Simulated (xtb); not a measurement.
## C$_{2}$H$_{5}$AlBrCl (charge +1): energy and gradient calculation

System: C$_{2}$H$_{5}$AlBrCl, charge +1, multiplicity 2.
Method: GFN0-xTB (xtb 6.7.1).

The geometry is that of the parent species in another charge or spin state. The geometry comes from this level: PBE0-D4/def2-TZVP.

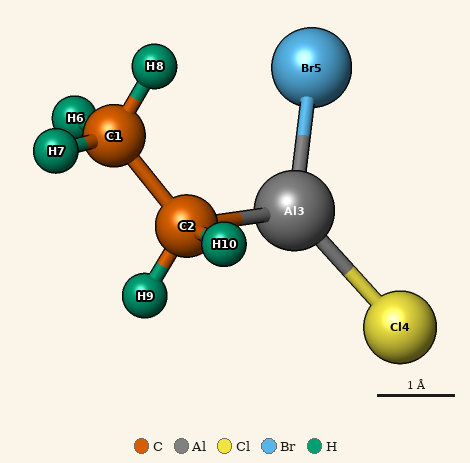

The structure as given in the input (ball-and-stick view, seen at a tilt; atoms are numbered from 1 in the order of the input). Sticks mark near contacts. Bond lengths as drawn: Al–Br 2.25 Å, Al–C 1.94 Å, Al–Cl 2.09 Å, C–C 1.53 Å and C–H 1.09 to 1.10 Å.

**Input file (coord)**
```
$coord
     -0.804267438641      0.212783161633      2.446439440941  c
      0.670096883792     -1.094529371383      0.339205839370  c
      0.495675162489      0.471486668094     -2.971972276199  al
      2.401274986562     -1.084324850310     -6.067343668336  cl
     -1.747240774829      4.018502604017     -3.670981969698  br
     -2.820227268391      0.320308578124      2.016148802363  h
     -0.606224140780     -0.791606273606      4.241490286723  h
     -0.155146514832      2.149374494149      2.745394113856  h
      0.042707810417     -3.056820979195      0.103556991629  h
      2.680765480394     -1.241928009104      0.823542645112  h
$end
```

Hardware: 1 thread of Intel Xeon (Granite Rapids), 128 GiB of memory available, shared host.

Launch command:
```bash
xtb coord --grad -c 1 -u 1 --gfn 0 --json | tee coord.out
```

**What the program printed**
```
* xtb version 6.7.1
   ID    Z sym.   atoms
    1    6 c      1, 2
    2   13 al     3
    3   17 cl     4
    4   35 br     5
    5    1 h      6-10

           -------------------------------------------------
          |                Calculation Setup                |
           -------------------------------------------------

          program call               : xtb coord --grad -c 1 -u 1 --gfn 0 --json
          coordinate file            : coord
          omp threads                :                     1

           -------------------------------------------------
          |                 G F N 0 - x T B                 |
           -------------------------------------------------

      * Hamiltonian:
        H0-scaling (s, p, d)           2.000000    2.486800    2.270000
        zeta-weighting                 1.000000
      * Dispersion:
        s8                             2.850000
        a1                             0.800000
        a2                             4.600000
        s9                             0.000000
      * Repulsion:
        kExp                           1.500000
        rExp                           1.000000
      * Coulomb:
        alpha                          0.000000
        third order                    atomic
        anisotropic                    false
      * Polar bond correction:
        rad-shift                      0.053700
        strength                      -0.012900
        en-exp                         3.484700
        en-scale                       0.509700

          ...................................................
          :                      SETUP                      :
          :.................................................:
          :  # basis functions                  48          :
          :  # atomic orbitals                  45          :
          :  # shells                           23          :
          :  # electrons                        29          :
          :  electronic temp.          300.0000000     K    :
          :  accuracy                    1.0000000          :
          :  -> integral cutoff          0.2500000E+02      :
          :  -> integral neglect         0.1000000E-07      :
          ...................................................
  Checking positiv definite overlap ...  done.

         #    Occupation            Energy/Eh            Energy/eV
      -------------------------------------------------------------
         1        2.0000           -0.9779045             -26.6101
       ...           ...                  ...                  ...
         9        2.0000           -0.4860146             -13.2251
        10        2.0000           -0.4652130             -12.6591
        11        2.0000           -0.4651033             -12.6561
        12        2.0000           -0.4485921             -12.2068
        13        2.0000           -0.4352408             -11.8435
        14        1.9996           -0.4321221             -11.7586
        15        1.0004           -0.4174354             -11.3590 (HOMO)
        16                         -0.2515337              -6.8446 (LUMO)
        17                         -0.1753979              -4.7728
        18                         -0.1697369              -4.6188
        19                         -0.1292406              -3.5168
        20                         -0.1125826              -3.0635
       ...                                ...                  ...
        45                          1.7568596              47.8066
      -------------------------------------------------------------
                  HL-Gap            0.1659017 Eh            4.5144 eV
             Fermi-level            0.0000000 Eh            0.0000 eV

 EHT (total)                   0 d,  0 h,  0 min,  0.003 sec
 EHT setup                      ...        0 min,  0.000 sec (  2.220%)
 Coordination number            ...        0 min,  0.000 sec (  0.754%)
 EEQ model density              ...        0 min,  0.000 sec (  0.699%)
 D4 Dispersion                  ...        0 min,  0.000 sec (  3.056%)
 Integral evaluation            ...        0 min,  0.001 sec ( 33.488%)
 Cholesky factorization         ...        0 min,  0.000 sec (  1.820%)
 Zeroth order Hamiltonian       ...        0 min,  0.000 sec ( 11.344%)
 Gradient calculation           ...        0 min,  0.001 sec ( 43.490%)

         :::::::::::::::::::::::::::::::::::::::::::::::::::::
         ::                     SUMMARY                     ::
         :::::::::::::::::::::::::::::::::::::::::::::::::::::
         :: total energy             -14.537488311058 Eh    ::
         :: gradient norm              0.053560847528 Eh/a0 ::
         :: HOMO-LUMO gap              4.514414350235 eV    ::
         ::.................................................::
         :: H0 energy                -15.989027457797 Eh    ::
         :: repulsion energy           0.131407565093 Eh    ::
         :: electrostat energy         1.322648758450 Eh    ::
         :: -> Gsolv                   0.000000000000 Eh    ::
         ::    -> Gsasa                0.000000000000 Eh    ::
         ::    -> Gshift               0.000000000000 Eh    ::
         :: dispersion energy         -0.002517176804 Eh    ::
         :: short-range corr.          0.000000000000 Eh    ::
         :: add. restraining           0.000000000000 Eh    ::
         :: total charge               1.000000000000 e     ::
         :::::::::::::::::::::::::::::::::::::::::::::::::::::

           -------------------------------------------------
          |                Property Printout                |
           -------------------------------------------------

    * Orbital Energies and Occupations

         #    Occupation            Energy/Eh            Energy/eV
      -------------------------------------------------------------
         1        2.0000           -0.9779045             -26.6101
       ...           ...                  ...                  ...
         3        2.0000           -0.6341345             -17.2557
         4        2.0000           -0.6069722             -16.5166
         5        2.0000           -0.5524577             -15.0331
         6        2.0000           -0.5369149             -14.6102
         7        2.0000           -0.5089824             -13.8501
         8        2.0000           -0.4999049             -13.6031
         9        2.0000           -0.4860146             -13.2251
        10        2.0000           -0.4652130             -12.6591
        11        2.0000           -0.4651033             -12.6561
        12        2.0000           -0.4485921             -12.2068
        13        2.0000           -0.4352408             -11.8435
        14        1.9996           -0.4321221             -11.7586
        15        1.0004           -0.4174354             -11.3590 (HOMO)
        16                         -0.2515337              -6.8446 (LUMO)
        17                         -0.1753979              -4.7728
        18                         -0.1697369              -4.6188
        19                         -0.1292406              -3.5168
        20                         -0.1125826              -3.0635
        21                         -0.1041533              -2.8342
        22                         -0.1004246              -2.7327
        23                         -0.0788769              -2.1464
        24                         -0.0712775              -1.9396
        25                         -0.0658589              -1.7921
        26                         -0.0654728              -1.7816
       ...                                ...                  ...
        45                          1.7568596              47.8066
      -------------------------------------------------------------
                  HL-Gap            0.1659017 Eh            4.5144 eV
             Fermi-level            0.0000000 Eh            0.0000 eV

     #   Z          covCN         q      C6AA      α(0)
     1   6 c        3.773    -0.356    31.425     8.085
     2   6 c        3.664    -0.230    28.342     7.721
     3  13 al       2.430     0.407   141.228    23.527
     4  17 cl       0.768     0.018    96.644    15.026
     5  35 br       0.793    -0.084   182.655    21.804
     6   1 h        0.924     0.261     0.837     1.431
     7   1 h        0.924     0.262     0.832     1.426
     8   1 h        0.924     0.261     0.837     1.431
     9   1 h        0.925     0.231     0.955     1.528
    10   1 h        0.925     0.231     0.955     1.528

 Mol. C6AA /au·bohr⁶  :       2552.296109
 Mol. C8AA /au·bohr⁸  :     129388.726607
 Mol. α(0) /au        :         83.506655

Wiberg/Mayer (AO) data.
largest (>0.10) Wiberg bond orders for each atom

 ---------------------------------------------------------------------------
     #   Z sym  total        # sym  WBO       # sym  WBO       # sym  WBO
 ---------------------------------------------------------------------------
     1   6 c    3.975 --     2 c    1.056     8 h    0.969     6 h    0.969
                             7 h    0.941
     2   6 c    3.704 --     1 c    1.056    10 h    0.915     9 h    0.915
                             3 al   0.591     5 br   0.167
     3  13 al   2.779 --     5 br   1.121     4 cl   0.903     2 c    0.591
     4  17 cl   1.030 --     3 al   0.903
     5  35 br   1.414 --     3 al   1.121     2 c    0.167
     6   1 h    0.982 --     1 c    0.969
     7   1 h    0.984 --     1 c    0.941
     8   1 h    0.982 --     1 c    0.969
     9   1 h    0.987 --     2 c    0.915
    10   1 h    0.987 --     2 c    0.915
 ---------------------------------------------------------------------------

Topologies differ in total number of bonds
Writing topology from bond orders to xtbtopo.mol

 dipole moment from electron density (au)
     X       Y       Z
   0.1445  -0.0183  -0.4409  total (Debye):    1.180

           -------------------------------------------------
          | TOTAL ENERGY              -14.537488311058 Eh   |
          | GRADIENT NORM               0.053560847528 Eh/α |
          | HOMO-LUMO GAP               4.514414350235 eV   |
           -------------------------------------------------

------------------------------------------------------------------------
------------------------------------------------------------------------
 total:
 *  cpu-time:     0 d,  0 h,  0 min,  0.010 sec
 * ratio c/w:     1.000 speedup
 SCF:
 *  cpu-time:     0 d,  0 h,  0 min,  0.003 sec
 * ratio c/w:     0.999 speedup
```

**Standard error**
```
normal termination of xtb
```

**Key numbers**

| quantity | value |
| --- | --- |
| outcome | converged |
| electrons treated | 29 |
| total energy | −14.537488 hartree |
| dispersion energy | −0.002517 hartree |
| basis functions | 48 |
| largest force | 2.169 eV/Å |
| peak memory | 0.068 GiB |
